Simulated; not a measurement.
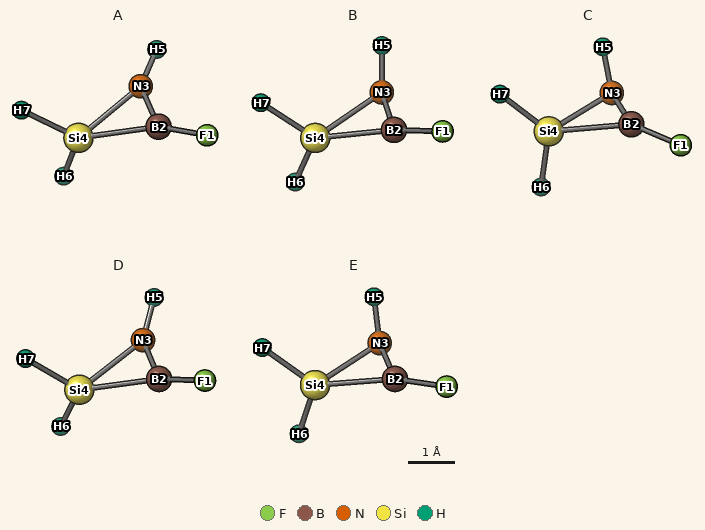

5 geometries from one relaxation of BSiNH$_{3}$F, in shuffled order. The picture is a ball-and-stick view, seen at a tilt.

The run was meant to prepare an end point of a later path (hydrogen shift) calculation, from a guessed geometry; whether the relaxed structure still is that end point isn't judged here.

Theory: RKS B3LYP/def2-SVP. Settings: no spin polarisation; force threshold 0.02 eV/Å; at most 50 steps.

Question: Order the frames from highest to lowest energy.

Answer: C, E, B, D, A. They are steps 0, 1, 2, 5, 10, at +216.0 kJ/mol, +94.5 kJ/mol, +40.7 kJ/mol, +7.30 kJ/mol relative to the last. Over 8 accepted moves (10 points after the start) the energy falls by 216.0 kJ/mol. The largest force component goes from 4.5 to 0.011 eV/Å. The line search rejected the trial steps at points 4, 8 of the run, counted from 0. The atom that moves furthest after the best rigid fit is H5 (0.67 Å). By element the largest moves are H 0.67 Å, N 0.38 Å, F 0.24 Å, Si 0.20 Å, B 0.09 Å. Near-neighbour distances that change, for instance: B2–N3 1.524 → 1.381 Å, F1–B2 1.454 → 1.323 Å, N3–Si4 1.685 → 1.797 Å, B2–Si4 2.019 → 1.938 Å. Among the angles between lasting bonds that change: Si4–N3–H5 105.3° → 146.2°, B2–N3–H5 106.3° → 140.0°, H6–Si4–H7 125.5° → 108.8°.

Cost: the B3LYP/def2-SVP relaxation behind this (7 atoms in its input) took 36 s (wall time) on one thread (processor not recorded). Launch command: `dft run input.yaml --threads 1 --pin off --max-ram 2048MiB --backend cpu --events-out ev --progress --plain --runs-dir out`. The program was a development build.
